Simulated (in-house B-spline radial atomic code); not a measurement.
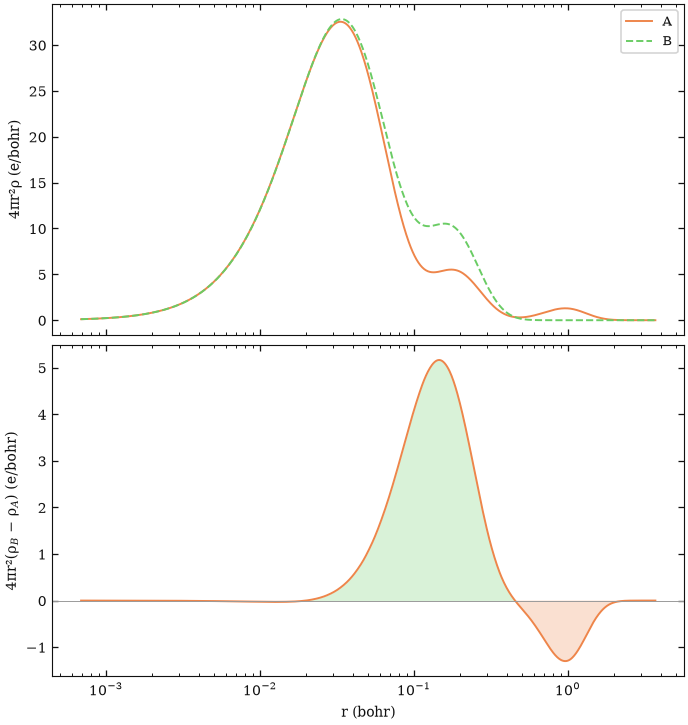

The copper ion Cu²⁵⁺ was computed in two configurations: [He] 2s1 2p1 (open shells shared over both j by 2j + 1); [He] 2s1 5g1 (open shells shared over both j by 2j + 1). Computed with an in-house B-spline radial code: Dirac-Hartree-Fock, average of configuration, Fermi nucleus, basis-set limit.

The plot shows both radial densities and the radial density of run B less that of run A; on the logarithmic r axis, areas aren't charges.

> Which run is A and which is B? Where does the charge move?

A is [He] 2s1 5g1 (open shells shared over both j by 2j + 1); B is [He] 2s1 2p1 (open shells shared over both j by 2j + 1). B holds 0.98 electrons more than A where the difference is positive (most at r = 0.15 bohr) and 0.98 electrons fewer where it is negative (most at r = 0.96 bohr), with no net change. The energy of B less that of A is −2036 eV.

Cost: of two timed runs behind this, the shorter took 0.27 s of wall time and the longer 0.36 s, on one thread (processor not recorded).
